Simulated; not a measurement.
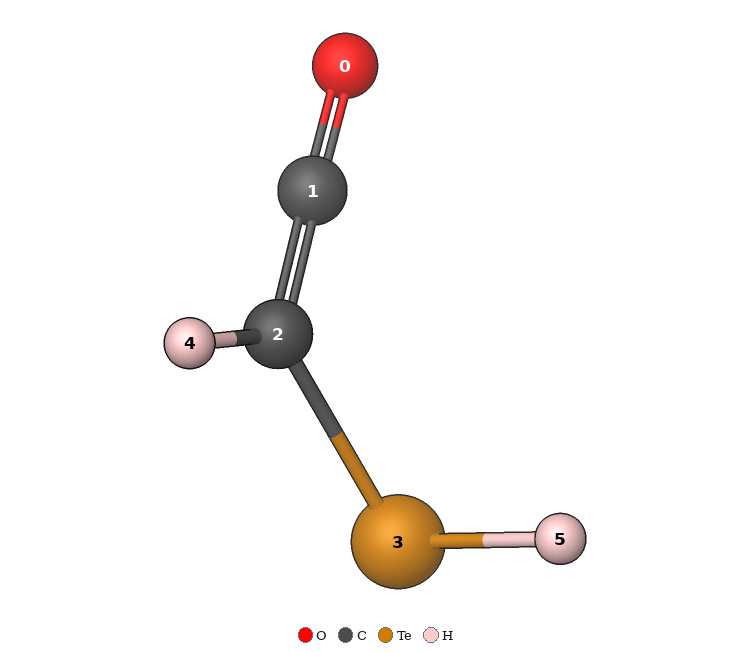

Starting geometry of the run. Atoms are numbered from 0, in the order of the input.

The calculation was set up as follows.

```yaml
crystal:
  periodic: [false, false, false]
  atoms:
    - {symbol: O, position_ang: [0.249584, -2.109812, 0.947178]}
    - {symbol: C, position_ang: [0.422526, -1.086445, 0.439538]}
    - {symbol: C, position_ang: [0.588250, 0.071264, -0.146503]}
    - {symbol: Te, position_ang: [-1.056393, 0.779340, -1.214387]}
    - {symbol: H, position_ang: [1.529149, 0.597919, -0.103982]}
    - {symbol: H, position_ang: [-1.691114, 1.683835, 0.032056]}
basis:
  gaussian: {orbitals: def2-SVP}
hamiltonian: {xc: {name: r2SCAN}}
md: {timestep: 0.5 fs, n_steps: 30, ensemble: nvt_langevin, temperature: 700, initial_velocities: maxwell_boltzmann, friction: 0.01, seed: 567}
```

It was started with:

```sh
dft run in.yaml --threads 2 --pin off --events-out ev --progress --plain --max-ram 4352MiB
```

What the program printed (its end):

```
mean field -11442.72300027 eV, -420.5123141037 hartree, gradient 1.8e-5 eV, S^2 0.000000; 1 other end points of the search recorded, 0 dependent functions left out
the calculation of the forces begins
reference -11442.72300741 eV, -420.5123143659 hartree; 23, 23 occupied and 55, 55 virtual orbitals, 895 factors
md step    30: t =    15.00 fs  T =   519.7 K  F+E_penalty+E_count = -11442.72300027 eV  E_kin = 0.403091 eV  (29 SCF iters)
Total energy: -11442.72300741 eV, -420.5123143659 hartree
Atom 0 at     0.247951    -2.191538     0.906709 Å, force     0.397000     0.890162    -0.762659 eV/Å
Atom 1 at     0.479307    -1.163378     0.381697 Å, force    -0.392613     0.029867     0.712563 eV/Å
Atom 2 at     0.635032     0.054139    -0.135433 Å, force    -0.435029    -0.371555    -0.024259 eV/Å
Atom 3 at    -1.076155     0.786768    -1.198219 Å, force     0.032327     0.138055     0.123905 eV/Å
Atom 4 at     1.570205     0.617419    -0.159621 Å, force     0.048674    -0.207024     0.027911 eV/Å
Atom 5 at    -1.652804     2.000123    -0.134352 Å, force     0.349641    -0.479506    -0.077462 eV/Å
Dipole moment:     0.080085     0.261000    -0.090784 e Å
```

The calculation finished and met its thresholds.

The run behind this (6 atoms in its input) needed 51 s of wall time on 2 threads of Arm Neoverse V2. The host was shared with other jobs. The program was a development build.
